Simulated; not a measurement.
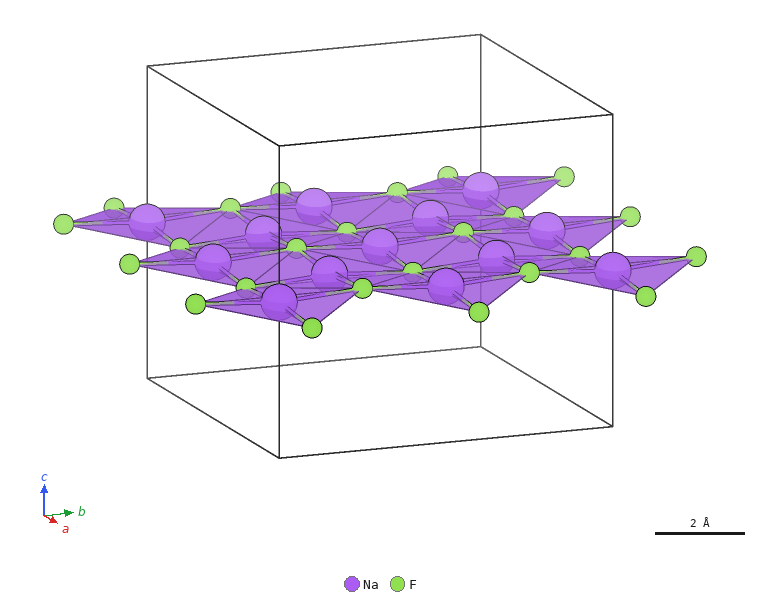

**Figure 1.** The input geometry (polyhedral view of the 2 × 2 repeat of the cell, with the vacuum cut short, seen slightly off an axis; polyhedra are completed across the faces of the cell).

**NaF: single-point calculation**

System: NaF (slab, 4 atoms in the cell).
Method: DFT, PBEsol, plane waves, PAW.

Input:
```yaml
crystal:
  lattice:
    - [4.0600500209, 0.0, 0.0]
    - [0.0, 4.0600500209, 0.0]
    - [0.0, 0.0, 16.2746]
  atoms:
    - { symbol: Na, position: [0.0, 0.0, 0.5] }
    - { symbol: Na, position: [0.5, 0.5, 0.5] }
    - { symbol: F, position: [0.0, 0.5, 0.5084351746] }
    - { symbol: F, position: [0.5, 0.0, 0.4915648254] }
kpoints:
  mp-grid: { grid: [9, 9, 1] }
  band_path:
    path:
      - [0.0, 0.0, 0.0]
      - [0.0, 0.5, 0.0]
      - [0.5, 0.5, 0.0]
      - [0.0, 0.0, 0.0]
      - [0.0, 0.0, 0.5]
      - [0.0, 0.5, 0.5]
      - [0.5, 0.5, 0.5]
      - [0.0, 0.0, 0.5]
      - [0.0, 0.5, 0.0]
    npoints: 8
scf:
  occupations: { method: fermi_dirac, width: 0.02 }
  max_iter: 50
hamiltonian:
  xc: pbesol
  pseudopotentials: { kind: paw }
output:
  forces: true
  stress: true
  eigenvalues: true
efield:
  axis: 3
  amplitude: 0
  dipole_correction: true
```

Machine: 2 threads of Arm Neoverse V1, 24 GiB of memory available, shared host.

Launched with:
```bash
dft run input.yaml --threads 2 --pin off --max-ram 5120MiB --backend cpu --events-out ev --progress --plain --runs-dir out
```

Output:
```
Error: YAML parse error: error: line 12 column 3: unknown field `mp-grid`, expected one of mp_grid, list, band_path, initial_grid, further_shifts
  --> <input>:12:3
   |
10 |     - { symbol: F, position: [0.5, 0.0, 0.4915648254] }
11 | kpoints:
12 |   mp-grid: { grid: [9, 9, 1] }
   |   ^ unknown field `mp-grid`, expected one of mp_grid, list, band_path, initial_grid, further_shifts
13 |   band_path:
14 |     path:
   |
```

Outcome:

```csv
quantity,value
outcome,refused by the program
```

Diagnosis:

This input holds a deliberate fault: a misspelt key (`kpoints.mp_grid`). The program refused the input: “YAML parse error: error: line 12 column 3: unknown field `mp-grid`, expected one of mp_grid, list, band_path, initial_grid, further_shifts --> <input>:12:3 | 10 | - { symbol: F, position: [0.5, 0.0, 0.4915648254] } 11 | kpoints: 12 | mp-grid: { grid: [9, 9, 1] } | ^ unknown field `mp-grid`, expected one of mp_grid, …”

Cost: the run behind this (4 atoms in its input) lasted 0.02 s of wall time on 2 threads of Arm Neoverse V1. The machine was shared, so the time is rough. The program was a development build.
